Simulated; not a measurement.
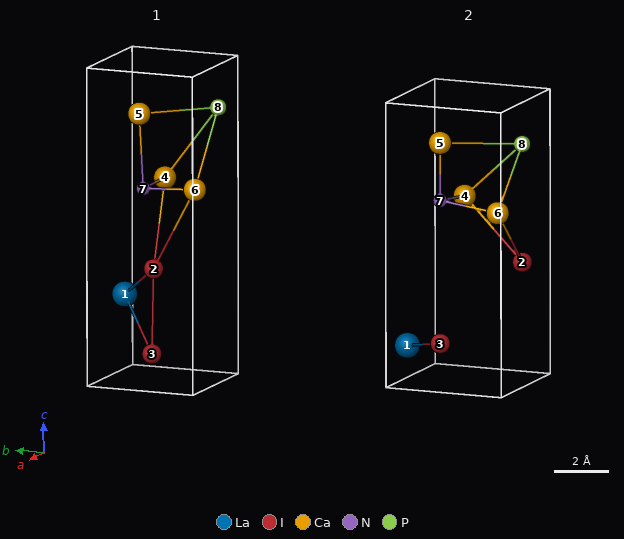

Two geometries of an interface cell of composition Ca3LaPI2N, drawn at one scale. One is the start of a relaxation, the other its converged end. A ball-and-stick model of the cell of the calculation, seen slightly off an axis.

Level of theory: DFT, PAW plane waves, PBE. Set-up: plane-wave cutoff 420 eV; k-point mesh 4 × 4 × 2; occupations methfessel paxton; smearing width 0.0115 eV; mesh shifted by (0, 0, 0.5); collinear spin; cell and atoms relaxed; force threshold 0.03 eV/Å; at most 60 steps.

### Which one is relaxed?

Structure 2 is the relaxed one. The start is a stack structure. The atom that moves furthest relative to the cell is I2 (2.56 Å roughly along [−1 −1 0]). By element the largest moves are I 2.56 Å, La 1.78 Å, N 0.48 Å, P 0.36 Å, Ca 0.25 Å. Cell: a 4.259 → 4.660 Å (+9.4 %), b 4.262 → 4.646 Å (+9.0 %), c 12.083 → 10.810 Å (−10.5 %), β 89.8° → 90.0°, γ 89.5° → 90.0°. Volume +6.7 %. Near-neighbour distances that change, for instance: La1–I2 3.363 → 7.471 Å, La1–I2 (another image) 3.328 → 5.840 Å, La1–I2 (another image) 3.408 → 5.850 Å, I2–Ca4 5.382 → 3.290 Å. New bonds form: I2–Ca4 (5.38 → 3.29 Å), I2–Ca6 (5.29 → 3.29 Å), La1–P8 (4.60 → 2.79 Å). Bonds break: La1–I2 (3.33 → 5.84 Å), La1–I2 (3.36 → 7.47 Å), La1–I2 (3.41 → 5.85 Å). Bond angles that change, for instance: I2–La1–I3 176.3° → 77.7°, La1–I3–Ca5 130.0° → 77.7°, La1–I3–Ca5 125.3° → 77.7°. After 35 accepted moves (40 points after the start) the energy has fallen by 4.069 eV per cell of the calculation. Largest force component: 1.5 eV/Å at the start, 0.0086 eV/Å at the end. The pressure goes from 5.16 to 0.01 GPa. The line search rejected the trial steps at points 5, 13, 35 of the run. At 2 points the geometry stayed and the basis and grid were re-selected for the new cell (energy shift of 20.5 meV per cell of the calculation at most each time). Cost: 26 min on 2 threads of Arm Neoverse V1 (shared host), peak memory 0.69 GiB.
